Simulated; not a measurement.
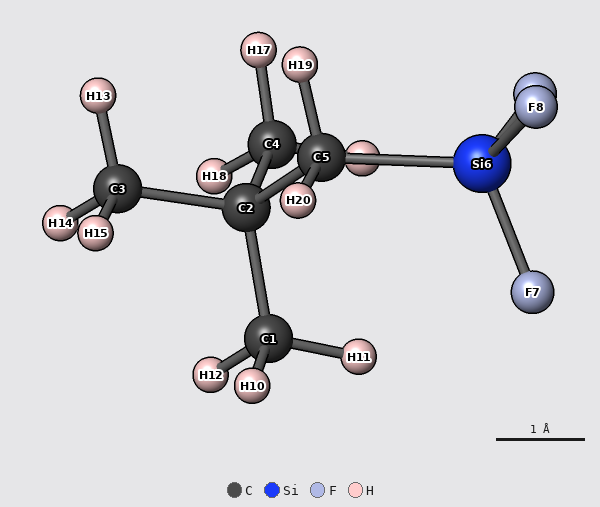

**Figure 1.** The structure as given in the input (ball-and-stick view, seen at a tilt; atoms are numbered from 1 in the order of the input). Bond lengths as drawn: C–C 1.53 to 1.54 Å, C–H 1.09 to 1.10 Å, C–Si 1.84 Å and F–Si 1.58 Å.

## What a change does: single-point calculation on C$_{5}$H$_{11}$F$_{3}$Si

System: C$_{5}$H$_{11}$F$_{3}$Si, SMILES CC(C)(C)C[Si](F)(F)F.
Method of run A: RKS r2SCAN-D4/def2-TZVPP.

The geometry comes from this level: PBE0-D4/def2-TZVP. Text and figures count atoms from 1; the logs count them from 0 in places.

**Input, run A**
```yaml
crystal:
  periodic: [false, false, false]
  atoms:
    - {symbol: C, position_ang: [0.149412, -1.054258, -1.230500]}
    - {symbol: C, position_ang: [0.392852, -0.358360, 0.106058]}
    - {symbol: C, position_ang: [1.868471, -0.495432, 0.476607]}
    - {symbol: C, position_ang: [-0.455326, -1.017374, 1.190578]}
    - {symbol: C, position_ang: [0.068290, 1.144021, 0.001846]}
    - {symbol: Si, position_ang: [-1.631463, 1.701351, -0.421630]}
    - {symbol: F, position_ang: [-2.133944, 1.195894, -1.832876]}
    - {symbol: F, position_ang: [-1.668485, 3.281278, -0.468777]}
    - {symbol: F, position_ang: [-2.725787, 1.255652, 0.628783]}
    - {symbol: H, position_ang: [0.731726, -0.588536, -2.030355]}
    - {symbol: H, position_ang: [-0.902719, -1.022773, -1.522495]}
    - {symbol: H, position_ang: [0.445892, -2.104483, -1.169518]}
    - {symbol: H, position_ang: [2.080687, -0.012206, 1.434290]}
    - {symbol: H, position_ang: [2.149225, -1.548544, 0.562009]}
    - {symbol: H, position_ang: [2.509191, -0.037159, -0.281782]}
    - {symbol: H, position_ang: [-1.520914, -0.986600, 0.951841]}
    - {symbol: H, position_ang: [-0.315611, -0.523803, 2.156282]}
    - {symbol: H, position_ang: [-0.171652, -2.066414, 1.307327]}
    - {symbol: H, position_ang: [0.311919, 1.637486, 0.951838]}
    - {symbol: H, position_ang: [0.726634, 1.609659, -0.743125]}
basis:
  gaussian: {orbitals: def2-TZVPP}
hamiltonian: {xc: r2scan, dispersion: d4}
output: {forces: true, orbitals: {seedname: orbitals}}
```

Command:
```bash
dft run in.yaml --threads 4 --pin off --events-out ev --progress --plain --max-ram 41984MiB --backend cuda --devices 0, --max-vram 37GiB
```

Hardware: 4 CPU threads, shared host.

**Output (run A)**
```
Functional definition: r2SCAN
  parameter k0 = 0.174
  parameter k1 = 0.065
  parameter a1 = 4.9479
  exchange = r2scan_x(k0 = k0, k1 = k1, a1 = a1)
  correlation = r2scan_c
2305 factors; their error is unknown
mean field evaluation 1: about -21376.6320 eV, gradient 1.0e2 eV
mean field evaluation 2: about -21351.4295 eV, gradient 1.4e2 eV
mean field evaluation 4: about -21398.0722 eV, gradient 8.2e0 eV
mean field evaluation 8: about -21398.2215 eV, gradient 3.0e-1 eV
mean field evaluation 16: about -21398.1580 eV, gradient 1.2e-2 eV
mean field -21398.15804345 eV, -786.3678039044 hartree, gradient 5.4e-5 eV, S^2 0.000000; 0 other end points of the search recorded, 0 dependent functions left out
the calculation of the forces begins
reference -21398.15805789 eV, -786.3678044351 hartree; 41, 41 occupied and 403, 403 virtual orbitals, 2305 factors
Total energy: -21398.30291896 eV, -786.3731279811 hartree
Atom 0 at     0.149412    -1.054258    -1.230500 Å, force    -0.027574    -0.068597    -0.138357 eV/Å
Atom 1 at     0.392852    -0.358360     0.106058 Å, force     0.025950    -0.025118     0.006596 eV/Å
Atom 2 at     1.868471    -0.495432     0.476607 Å, force     0.164743    -0.028669     0.041623 eV/Å
Atom 3 at    -0.455326    -1.017374     1.190578 Å, force    -0.089560    -0.064497     0.110960 eV/Å
Atom 4 at     0.068290     1.144021     0.001846 Å, force    -0.090271     0.166331    -0.025040 eV/Å
Atom 5 at    -1.631463     1.701351    -0.421630 Å, force     0.047863    -0.018033     0.012181 eV/Å
Atom 6 at    -2.133944     1.195894    -1.832876 Å, force    -0.013920    -0.029984    -0.069846 eV/Å
Atom 7 at    -1.668485     3.281278    -0.468777 Å, force     0.007103     0.071378     0.000074 eV/Å
Atom 8 at    -2.725787     1.255652     0.628783 Å, force    -0.044276    -0.026950     0.057309 eV/Å
Atom 9 at     0.731726    -0.588536    -2.030355 Å, force    -0.004849    -0.000189     0.004558 eV/Å
Atom 10 at    -0.902719    -1.022773    -1.522495 Å, force     0.005037     0.002408     0.009287 eV/Å
Atom 11 at     0.445892    -2.104483    -1.169518 Å, force    -0.001817     0.010558     0.001237 eV/Å
Atom 12 at     2.080687    -0.012206     1.434290 Å, force    -0.004033    -0.004602    -0.010557 eV/Å
Atom 13 at     2.149225    -1.548544     0.562009 Å, force    -0.002352     0.009008    -0.000732 eV/Å
Atom 14 at     2.509191    -0.037159    -0.281782 Å, force    -0.008556    -0.004218     0.007541 eV/Å
Atom 15 at    -1.520914    -0.986600     0.951841 Å, force     0.008157     0.002375    -0.006158 eV/Å
Atom 16 at    -0.315611    -0.523803     2.156282 Å, force    -0.002299    -0.000128    -0.006212 eV/Å
Atom 17 at    -0.171652    -2.066414     1.307327 Å, force    -0.000853     0.010565    -0.002288 eV/Å
Atom 18 at     0.311919     1.637486     0.951838 Å, force     0.015414    -0.000625     0.004843 eV/Å
Atom 19 at     0.726634     1.609659    -0.743125 Å, force     0.016093    -0.001013     0.002981 eV/Å
Dipole moment:     0.472379    -0.244439     0.119302 e Å
```

For run B the input was changed thus:
```diff
-hamiltonian: {xc: r2scan, dispersion: d4}
+hamiltonian: {xc: pbe, dispersion: d4}
```

Predict how the results change.

The total energies belong to different models, so their difference says nothing on which is more stable or more accurate. The largest force goes from 0.191 to 0.725 eV/Å. The HOMO goes from −8.02 to −7.75 eV. The LUMO goes from 0.30 to −0.26 eV. The dipole moment goes from 2.62 to 2.57 D.

**Output (run B)**
```
Functional definition: PBE
  parameter kappa = 0.804
  parameter beta = 0.06672455060314922
  exchange = pbe_x(kappa = kappa, mu = beta*pi^2/3)
  correlation = pbe_c(beta = beta)
2305 factors; their error is unknown
mean field evaluation 1: about -21359.8147 eV, gradient 1.1e2 eV
mean field evaluation 2: about -21302.5356 eV, gradient 1.9e2 eV
mean field evaluation 4: about -21385.3029 eV, gradient 1.6e1 eV
mean field evaluation 8: about -21385.7848 eV, gradient 2.1e-1 eV
mean field evaluation 16: about -21385.7243 eV, gradient 1.1e-3 eV
mean field -21385.72427169 eV, -785.9108712201 hartree, gradient 2.5e-5 eV, S^2 0.000000; 0 other end points of the search recorded, 0 dependent functions left out
the calculation of the forces begins
reference -21385.72432444 eV, -785.9108731586 hartree; 41, 41 occupied and 403, 403 virtual orbitals, 2305 factors
Total energy: -21386.25980675 eV, -785.9305517704 hartree
Atom 0 at     0.149412    -1.054258    -1.230500 Å, force    -0.009175    -0.019386    -0.044596 eV/Å
Atom 1 at     0.392852    -0.358360     0.106058 Å, force    -0.009962    -0.000091    -0.002669 eV/Å
Atom 2 at     1.868471    -0.495432     0.476607 Å, force     0.054251    -0.002814     0.013610 eV/Å
Atom 3 at    -0.455326    -1.017374     1.190578 Å, force    -0.029231    -0.017898     0.035527 eV/Å
Atom 4 at     0.068290     1.144021     0.001846 Å, force    -0.016142     0.020068    -0.004366 eV/Å
Atom 5 at    -1.631463     1.701351    -0.421630 Å, force     0.441321    -0.167036     0.110267 eV/Å
Atom 6 at    -2.133944     1.195894    -1.832876 Å, force    -0.212450    -0.241614    -0.649648 eV/Å
Atom 7 at    -1.668485     3.281278    -0.468777 Å, force     0.001192     0.724192    -0.017251 eV/Å
Atom 8 at    -2.725787     1.255652     0.628783 Å, force    -0.487091    -0.213865     0.492403 eV/Å
Atom 9 at     0.731726    -0.588536    -2.030355 Å, force     0.110883     0.084589    -0.164209 eV/Å
Atom 10 at    -0.902719    -1.022773    -1.522495 Å, force    -0.202905     0.001701    -0.063194 eV/Å
Atom 11 at     0.445892    -2.104483    -1.169518 Å, force     0.056937    -0.208924     0.002935 eV/Å
Atom 12 at     2.080687    -0.012206     1.434290 Å, force     0.051448     0.093025     0.187724 eV/Å
Atom 13 at     2.149225    -1.548544     0.562009 Å, force     0.064685    -0.206719     0.019169 eV/Å
Atom 14 at     2.509191    -0.037159    -0.281782 Å, force     0.134286     0.088174    -0.143954 eV/Å
Atom 15 at    -1.520914    -0.986600     0.951841 Å, force    -0.208756     0.001716    -0.039736 eV/Å
Atom 16 at    -0.315611    -0.523803     2.156282 Å, force     0.020964     0.090156     0.194481 eV/Å
Atom 17 at    -0.171652    -2.066414     1.307327 Å, force     0.050413    -0.208401     0.030297 eV/Å
Atom 18 at     0.311919     1.637486     0.951838 Å, force     0.056184     0.094241     0.178687 eV/Å
Atom 19 at     0.726634     1.609659    -0.743125 Å, force     0.133147     0.088887    -0.135477 eV/Å
Dipole moment:     0.464851    -0.238540     0.117403 e Å
```

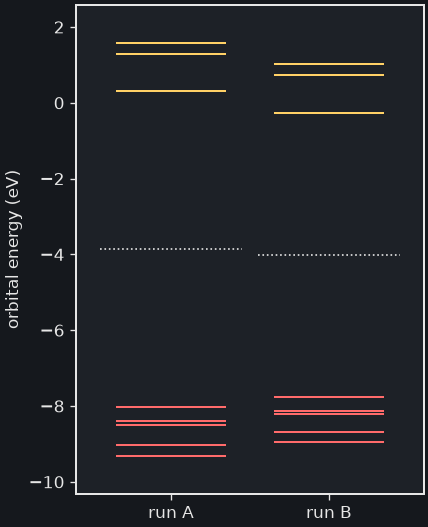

**Figure 2.** The five highest filled and three lowest empty orbital energies of the two runs; the dotted lines part filled from empty levels. The HOMO–LUMO gap is 8.33 eV in run A and 7.49 eV in run B.

**The two runs side by side**

```tsv
quantity	run A	run B
outcome	converged	converged
total energy (hartree)	−786.373128	−785.930552
HOMO (eV)	−8.02	−7.75
LUMO (eV)	0.30	−0.26
dipole moment (D)	2.62	2.57
largest force (eV/Å)	0.191	0.725
basis functions	444	444
wall time (shared host)	4 s	3.2 s
```

Hardware used for the timed runs behind this: one NVIDIA H100 GPU, with 4 threads of AMD EPYC 7R13. The machines and some GPUs were shared, and the program was a development build.
